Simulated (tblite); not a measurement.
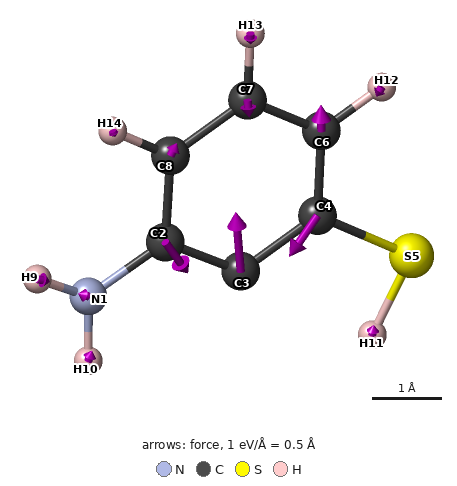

Starting geometry of C₆H₆NS (multiplicity 2) with the computed forces as purple arrows. A ball-and-stick model, seen at a tilt.

Theory: tblite, GFN2-xTB geometry optimisation, gas phase. 

### Is this structure relaxed? If not, where do the atoms go?

It isn't relaxed: the largest force vector, on C3, is 1.99 eV/Å. The final displacements follow the starting forces only in part (cosine between the two patterns 0.37). The energy falls by 11.4 kJ/mol in 30 geometry steps. The atom that moves furthest after the best rigid fit is N1 (0.11 Å). Largest moves by element: N 0.11 Å, H 0.09 Å, C 0.06 Å, S 0.02 Å. Some distances before and after: C2–C3 1.414 → 1.374 Å, C3–C4 1.387 → 1.358 Å, S5–H11 1.346 → 1.331 Å, C6–C7 1.393 → 1.381 Å. Among the angles between lasting bonds that change: C2–N1–H10 120.6° → 116.2°, C2–C3–C4 121.0° → 125.1°, C2–N1–H9 120.1° → 116.2°.

Timing: the GFN2-xTB geometry optimisation behind this (14 atoms in its input) took 0.18 s (wall time) on one thread of Arm Neoverse V1, with a peak memory of 0.18 GiB. The host was shared with other jobs, which can slow a run.
